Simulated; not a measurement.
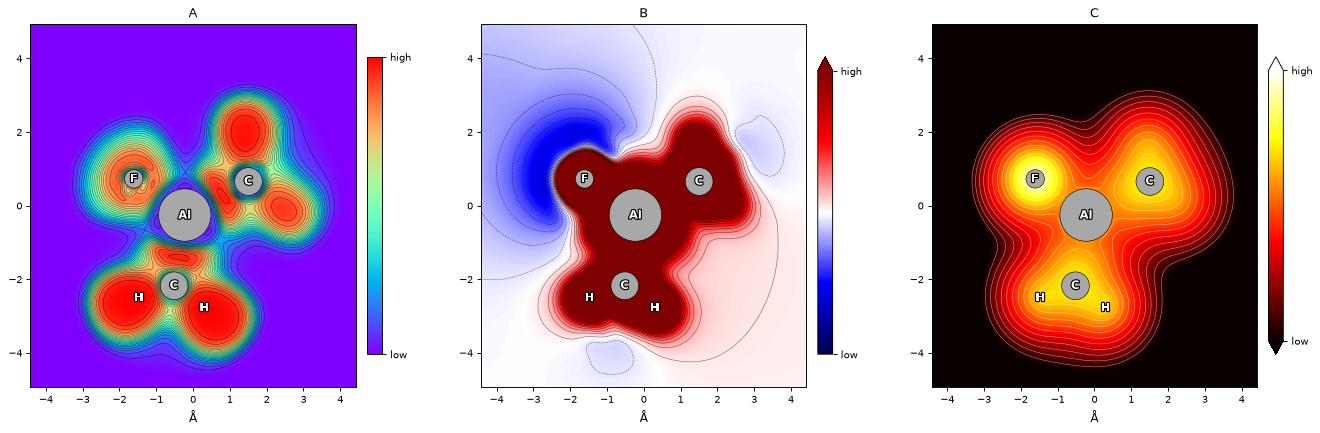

C$_{2}$H$_{6}$AlF···H$_{2}$: 3 fields on the plane of atoms C7, Al1 and F11, with unlabelled colour scales. Grey discs cover the atomic cores.

Computed with an electronic-structure code, RKS PBE-D4/def2-SVP.

```json
{"atom": "Al", "x (Å)": "0.0226", "y (Å)": "0.8058", "z (Å)": "-0.4715"}
{"atom": "H", "x (Å)": "-0.0191", "y (Å)": "-0.1920", "z (Å)": "1.6937"}
{"atom": "C", "x (Å)": "1.7538", "y (Å)": "0.0039", "z (Å)": "-0.9062"}
{"atom": "H", "x (Å)": "1.7220", "y (Å)": "-1.1060", "z (Å)": "-0.8925"}
{"atom": "H", "x (Å)": "2.0756", "y (Å)": "0.3017", "z (Å)": "-1.9281"}
{"atom": "H", "x (Å)": "2.5506", "y (Å)": "0.3374", "z (Å)": "-0.2095"}
{"atom": "C", "x (Å)": "-1.7332", "y (Å)": "0.0663", "z (Å)": "-0.9182"}
{"atom": "H", "x (Å)": "-1.7703", "y (Å)": "-1.0348", "z (Å)": "-0.7719"}
{"atom": "H", "x (Å)": "-2.5438", "y (Å)": "0.5241", "z (Å)": "-0.3137"}
{"atom": "H", "x (Å)": "-1.9791", "y (Å)": "0.2518", "z (Å)": "-1.9871"}
{"atom": "F", "x (Å)": "0.0529", "y (Å)": "2.3729", "z (Å)": "0.1785"}
{"atom": "H", "x (Å)": "0.0049", "y (Å)": "0.5669", "z (Å)": "1.8369"}
```

> The panels show electron density, electron localisation function and electrostatic potential in some order. Assign them.

Panel A: electron localisation function. Panel B: electrostatic potential (strongly positive close to the atoms, with negative regions outside electron-rich atoms). Panel C: electron density. From the grid: Al–F (1.70 Å): the density is about 0.74 e/Å³ at the midpoint; the ELF peaks at about 0.85 in the valence shell of F, 0.6 Å from its nucleus, and is about 0.25 at the midpoint. C–Al (1.96 Å): the density is about 0.71 e/Å³ at the midpoint; the ELF peaks at about 0.95 between the atoms: a polar covalent bond.

Cost: the PBE-D4/def2-SVP relaxation behind this (12 atoms in its input) needed 46 s of wall time on 2 threads of Intel Xeon Platinum 8259CL (Skylake/Cascade Lake), with a peak memory of 0.15 GiB. The command was `dft run input.yaml --threads 2 --pin off --max-ram 3072MiB --backend cpu --events-out ev --progress --plain --runs-dir out`. The host was shared with other jobs. The program was a development build.
